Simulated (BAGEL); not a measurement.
# C4H5 (SMILES C=[C]C=C): ROHF/6-311+G(d,p) (density fitting with qzvpp-jkfit)

Aim: the vertical doublet–quartet gap of C4H5 at ROHF/6-311+G** (density fitting with qzvpp-jkfit), from 2 runs. 

The results are computed with BAGEL 1.2.2.

2 further runs of the same task are left out: 2 set aside as unsound or not needed.

## Step 1: Starting point

C4H5 has 9 atoms, charge 0, and is taken as a doublet. SMILES: `C=[C]C=C`. Geometry: relaxed at GFN2-xTB.

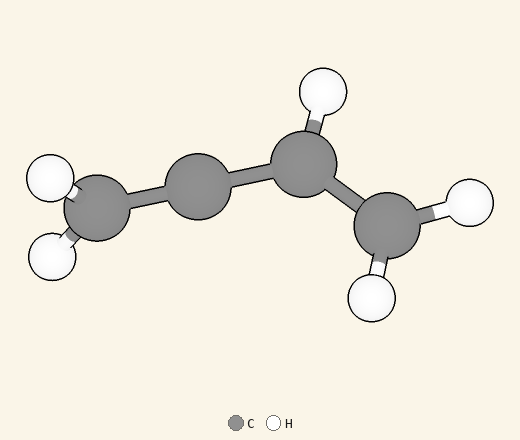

The structure, seen from a chosen angle (carbon grey, hydrogen white).

## Step 2: The energy at ROHF/6-311+G(d,p) (density fitting with qzvpp-jkfit)

input.json

```json
{ "bagel": [

{
  "title": "molecule",
  "basis": "6-311+gss.json",
  "df_basis": "qzvpp-jkfit",
  "angstrom": true,
  "geometry": [
    { "atom": "C", "xyz": [   -1.010780,    1.594000,    0.215200 ] },
    { "atom": "C", "xyz": [   -0.130300,    0.660830,    0.109590 ] },
    { "atom": "C", "xyz": [    0.793630,   -0.310760,   -0.002490 ] },
    { "atom": "C", "xyz": [    0.518740,   -1.633800,   -0.255980 ] },
    { "atom": "H", "xyz": [   -1.347270,    2.175460,   -0.633820 ] },
    { "atom": "H", "xyz": [   -1.468250,    1.859700,    1.160130 ] },
    { "atom": "H", "xyz": [    1.829530,   -0.011780,    0.122920 ] },
    { "atom": "H", "xyz": [   -0.492430,   -1.974960,   -0.386070 ] },
    { "atom": "H", "xyz": [    1.307130,   -2.358690,   -0.329480 ] }
  ]
},
{ "title": "rohf", "nopen": 1 },
{ "title": "print", "file": "orbitals.molden", "orbitals": true }

]}
```

The basis set 6-311+G** is read from a file made from the Basis Set Exchange's data (not shown).

Run with:

```bash
$ BAGEL_NUM_THREADS=1 BAGEL input.json > input.out
```

Output:

```text
* using 1 threads per process

  ===============================================================
  ===============================================================

  *** Geometry ***

  { "atom" : "C", "xyz" : [     -1.910097,      3.012223,      0.406669 ] },
  { "atom" : "C", "xyz" : [     -0.246231,      1.248788,      0.207095 ] },
  { "atom" : "C", "xyz" : [      1.499743,     -0.587251,     -0.004705 ] },
  { "atom" : "C", "xyz" : [      0.980277,     -3.087435,     -0.483732 ] },
  { "atom" : "H", "xyz" : [     -2.545971,      4.111024,     -1.197746 ] },
  { "atom" : "H", "xyz" : [     -2.774590,      3.514324,      2.192328 ] },
  { "atom" : "H", "xyz" : [      3.457311,     -0.022261,      0.232285 ] },
  { "atom" : "H", "xyz" : [     -0.930558,     -3.732134,     -0.729567 ] },
  { "atom" : "H", "xyz" : [      2.470118,     -4.457278,     -0.622627 ] },

  Number of auxiliary basis functions:      390

  Since a DF basis is specified, we compute 2- and 3-index integrals:
    o Being stored without compression. Storage requirement is 0.043 GB

  Number of basis functions:      118
  Number of electrons      :       29

    * METHOD: MOLECULE                             0.18

  *** Open-shell HF ***

  === Nuclear Repulsion ===
    96.7071098472

      * DIIS with orbital gradients will be used.

  === ROHF iteration (6-311+gss.json) ===
      0       -154.08184512          0.04110833           0.12
      1       -154.27363084          0.01804658           0.12
      2       -154.30175877          0.00774335           0.13
      3       -154.30803112          0.00149791           0.12
      4       -154.30849295          0.00075202           0.13
      5       -154.30870424          0.00036199           0.12
      6       -154.30884617          0.00032266           0.12
      7       -154.30899950          0.00031144           0.13
      8       -154.30918322          0.00025555           0.13
      9       -154.30912713          0.00011017           0.13
     10       -154.30970131          0.00004917           0.13
     11       -154.30983074          0.00002499           0.12
     12       -154.30982248          0.00001235           0.12
     13       -154.30981918          0.00000468           0.12
     14       -154.30983923          0.00000163           0.12
     15       -154.30983805          0.00000095           0.12
     16       -154.30983832          0.00000019           0.12
     17       -154.30983727          0.00000014           0.12
     18       -154.30983734          0.00000004           0.13
     19       -154.30983733          0.00000001           0.12
     20       -154.30983732          0.00000001           0.12
    * SCF iteration converged.

    * S^2 (ROHF) is 0.7500

    * Permanent dipole moment:
           (   -0.008904,    -0.010357,    -0.002986) a.u.

    * METHOD: ROHF                                 2.72

    * METHOD: PRINT                                0.02

  ===============================================================
```

Run time: 3.3 s. Hardware: 1 thread of Arm Neoverse V2, shared host; peak memory 0.13 GiB.

## Step 3: The quartet at the same level

input.json

```json
{ "bagel" : [

{
  "title" : "molecule",
  "basis" : "6-311+gss.json",
  "df_basis" : "qzvpp-jkfit",
  "angstrom" : true,
  "geometry" : [
    { "atom" : "C", "xyz" : [      -1.010780,       1.594000,       0.215200 ] },
    { "atom" : "C", "xyz" : [      -0.130300,       0.660830,       0.109590 ] },
    { "atom" : "C", "xyz" : [       0.793630,      -0.310760,      -0.002490 ] },
    { "atom" : "C", "xyz" : [       0.518740,      -1.633800,      -0.255980 ] },
    { "atom" : "H", "xyz" : [      -1.347270,       2.175460,      -0.633820 ] },
    { "atom" : "H", "xyz" : [      -1.468250,       1.859700,       1.160130 ] },
    { "atom" : "H", "xyz" : [       1.829530,      -0.011780,       0.122920 ] },
    { "atom" : "H", "xyz" : [      -0.492430,      -1.974960,      -0.386070 ] },
    { "atom" : "H", "xyz" : [       1.307130,      -2.358690,      -0.329480 ] }
  ]
},

{ "title" : "rohf", "nopen" : 3 },

{ "title" : "print", "file" : "orbitals.molden", "orbitals" : true }

]}
```

The basis set 6-311+G** is read from a file made from the Basis Set Exchange's data (not shown).

Run with:

```bash
$ BAGEL_NUM_THREADS=1 BAGEL input.json > input.out
```

Output:

```text
* using 1 threads per process

  ===============================================================
  ===============================================================

  *** Geometry ***

  { "atom" : "C", "xyz" : [     -1.910097,      3.012223,      0.406669 ] },
  { "atom" : "C", "xyz" : [     -0.246231,      1.248788,      0.207095 ] },
  { "atom" : "C", "xyz" : [      1.499743,     -0.587251,     -0.004705 ] },
  { "atom" : "C", "xyz" : [      0.980277,     -3.087435,     -0.483732 ] },
  { "atom" : "H", "xyz" : [     -2.545971,      4.111024,     -1.197746 ] },
  { "atom" : "H", "xyz" : [     -2.774590,      3.514324,      2.192328 ] },
  { "atom" : "H", "xyz" : [      3.457311,     -0.022261,      0.232285 ] },
  { "atom" : "H", "xyz" : [     -0.930558,     -3.732134,     -0.729567 ] },
  { "atom" : "H", "xyz" : [      2.470118,     -4.457278,     -0.622627 ] },

  Number of auxiliary basis functions:      390

  Since a DF basis is specified, we compute 2- and 3-index integrals:
    o Being stored without compression. Storage requirement is 0.043 GB

  Number of basis functions:      118
  Number of electrons      :       29

    * METHOD: MOLECULE                             0.18

  *** Open-shell HF ***

  === Nuclear Repulsion ===
    96.7071098472

      * DIIS with orbital gradients will be used.

  === ROHF iteration (6-311+gss.json) ===
      0       -153.91011524          0.03925503           0.12
      1       -154.11604317          0.01737619           0.12
      2       -154.15022488          0.00666965           0.12
      3       -154.15648731          0.00158474           0.12
      4       -154.15751155          0.00053230           0.12
      5       -154.15771717          0.00020355           0.12
      6       -154.15776014          0.00010712           0.12
      7       -154.15778529          0.00009274           0.12
      8       -154.15779890          0.00009181           0.12
      9       -154.15780963          0.00008629           0.12
     10       -154.15781960          0.00008272           0.13
     11       -154.15778386          0.00006768           0.12
     12       -154.15779828          0.00005230           0.12
     13       -154.15783992          0.00002739           0.12
     14       -154.15792600          0.00001248           0.12
     15       -154.15802458          0.00000899           0.12
     16       -154.15798946          0.00000396           0.12
     17       -154.15801873          0.00000190           0.12
     18       -154.15801335          0.00000120           0.12
     19       -154.15801316          0.00000057           0.12
     20       -154.15801419          0.00000034           0.12
     21       -154.15801462          0.00000014           0.12
     22       -154.15801512          0.00000008           0.12
     23       -154.15801517          0.00000004           0.12
     24       -154.15801535          0.00000001           0.12
     25       -154.15801533          0.00000001           0.12
    * SCF iteration converged.

    * S^2 (ROHF) is 3.7500

    * Permanent dipole moment:
           (    0.092546,    -0.160423,    -0.022998) a.u.

    * METHOD: ROHF                                 3.29

    * METHOD: PRINT                                0.02

  ===============================================================
```

It took 3.9 s on 1 thread of Arm Neoverse V2, shared host; peak memory 0.13 GiB.

## Step 4: Results

At ROHF/6-311+G** (density fitting with qzvpp-jkfit):

```
                                        quantity          value
                           doublet: total energy  -154.30984 Eh
                          doublet: dipole moment         0.04 D
                                   doublet: ⟨S²⟩          0.750
                           quartet: total energy  -154.15802 Eh
                          quartet: dipole moment         0.47 D
                                   quartet: ⟨S²⟩          3.750
vertical energy of the quartet above the doublet       4.131 eV
```

**Reading.** At this shape the quartet lies 4.13 eV (399 kJ/mol) above the doublet.
